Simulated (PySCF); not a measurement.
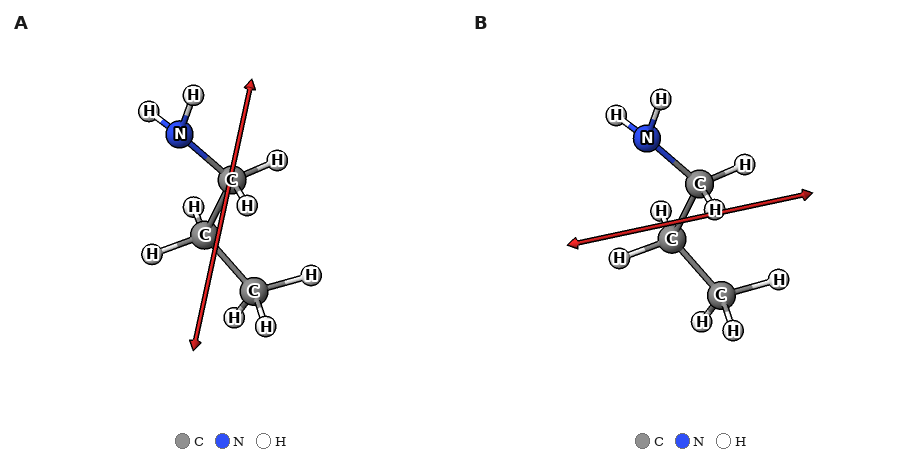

The double arrows show the directions of two transition dipoles from the ground state (lengths mean nothing). Geometry: a frame of a GFN2-xTB molecular-dynamics simulation, not a minimum. Level of theory: TDDFT PBE0/def2-SVPD, vertical, gas phase, core orbitals frozen in the response (PySCF 2.14.0).

**One belongs to singlet state 1 and one to singlet state 4. Which is which?**

A: state 1, 6.23 eV (199 nm), oscillator strength 0.017, mainly HOMO → LUMO (weight 0.64).
B: state 4, 7.84 eV (158 nm), oscillator strength 0.047, mainly HOMO → LUMO+3 (weight 0.94).

Cost: the TDDFT PBE0/def2-SVPD run behind this (13 atoms in its input) needed 34 s (wall time) on one thread (processor not recorded).
